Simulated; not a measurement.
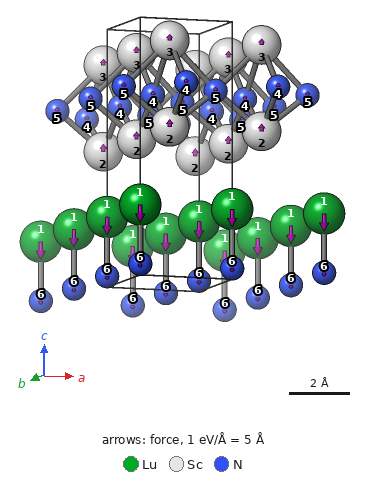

Starting geometry of a crystal of LuSc$_{2}$N$_{3}$ (a generated structure, set up in P4mm) with the computed forces as purple arrows. A ball-and-stick model of the cell of the calculation, repeated 2 × 3 × 1 with one cell outlined, seen from a free direction.

Computed with DFT PBE, scalar-relativistic, plane waves, PAW. (plane-wave cutoff 420 eV; k-point mesh 12 × 12 × 6; occupations gaussian; smearing width 0.1 eV; no spin polarisation; cell and atoms relaxed; force threshold 0.01 eV/Å; at most 80 steps)

Question: What follows when this structure is relaxed?

Answer: It isn't relaxed: the largest force vector, on Lu1, is 0.12 eV/Å. The atoms end up moving mostly along the starting forces (cosine between the two patterns 0.96). After 6 accepted moves (9 points after the start) the energy has fallen by 1.1 meV per atom. The largest force component goes from 0.12 to 0.0016 eV/Å. Pressure: −0.04 GPa at the start and 0.01 GPa at the end. The line search rejected the trial step at point 1 of the run, counted from 0. The SCF was repeated twice at an unchanged geometry on a basis and grid sized afresh for the cell, which shifted the energy by 0.2 meV per atom at most. The largest move relative to the cell is that of Lu1, 0.043 Å along −c. By element the largest moves are Lu 0.043 Å, Sc 0.024 Å, N 0.021 Å. The volume changes by +0.3 %, with a = b 3.261 → 3.246 Å (−0.5 %), c 8.676 → 8.786 Å (+1.3 %). Among the contacts that change: Sc2–Sc3 2.910 → 2.930 Å, Sc3–N6 2.464 → 2.447 Å, Lu1–Lu1 3.261 → 3.246 Å, Sc2–Sc2 3.261 → 3.246 Å. The space group stays P4mm (No. 99).

Cost: the PBE cell relaxation behind this (6 atoms in its input) took 11 min of wall time on one thread of Arm Neoverse V1, with a peak memory of 0.57 GiB. Command: `dft run input.yaml --threads 1 --pin off --max-ram 2560MiB --backend cpu --events-out ev --progress --plain --runs-dir out`. The host was shared, so the time is rough. The program was a development build.
